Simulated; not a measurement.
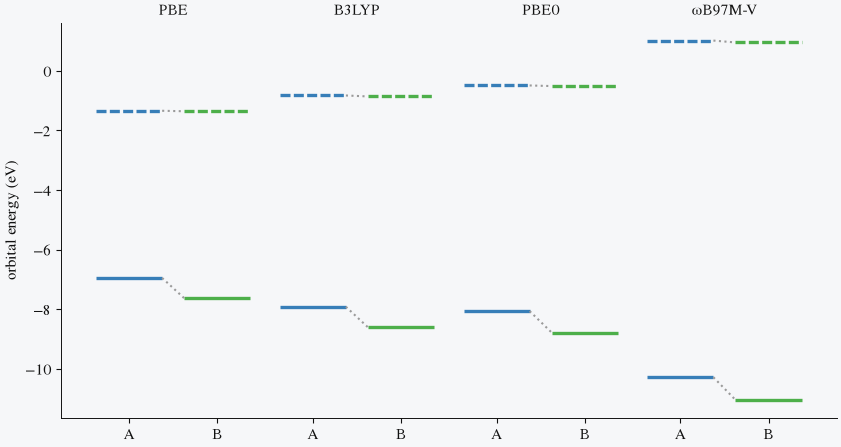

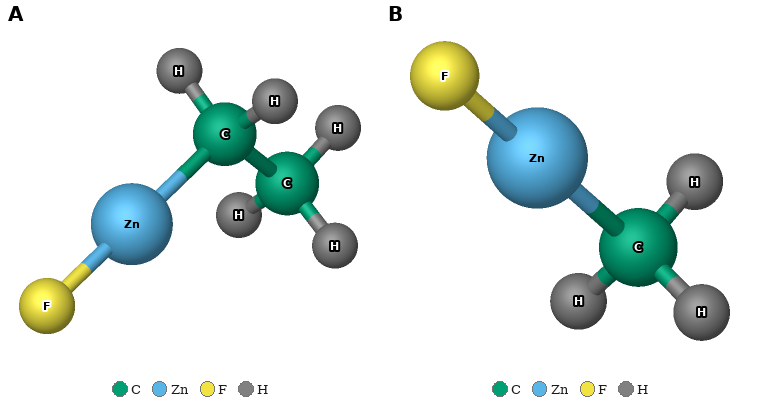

One change: A, C₂H₅FZn (SMILES C[CH2][Zn][F]), becomes B, CH₃FZn (SMILES [CH3][Zn][F]). CH₃ on C is replaced by H. HOMO (solid) and LUMO (dashed) computed in def2-TZVPP at PBE0-D4/def2-TZVP geometries, both minima by their frequencies, gas phase. Empty levels above zero depend strongly on the basis.

**What does the change do to HOMO and LUMO?**

PBE: the HOMO falls by 0.68 eV, the LUMO falls by 0.02 eV, and the separation goes from 5.61 to 6.27 eV. B3LYP: the HOMO falls by 0.69 eV, the LUMO falls by 0.03 eV, and the separation goes from 7.09 to 7.75 eV. PBE0: the HOMO falls by 0.72 eV, the LUMO falls by 0.02 eV, and the separation goes from 7.57 to 8.27 eV. ωB97M-V: the HOMO falls by 0.76 eV, the LUMO falls by 0.06 eV, and the separation goes from 11.30 to 12.00 eV.

**Do the functionals agree on the effect?**

They agree on the direction for both levels; the HOMO shift lies between −0.76 and −0.68 eV and the LUMO shift between −0.06 and −0.02 eV, while the separations themselves differ by up to 5.7 eV between functionals.

Note: one conformer of each flexible molecule.
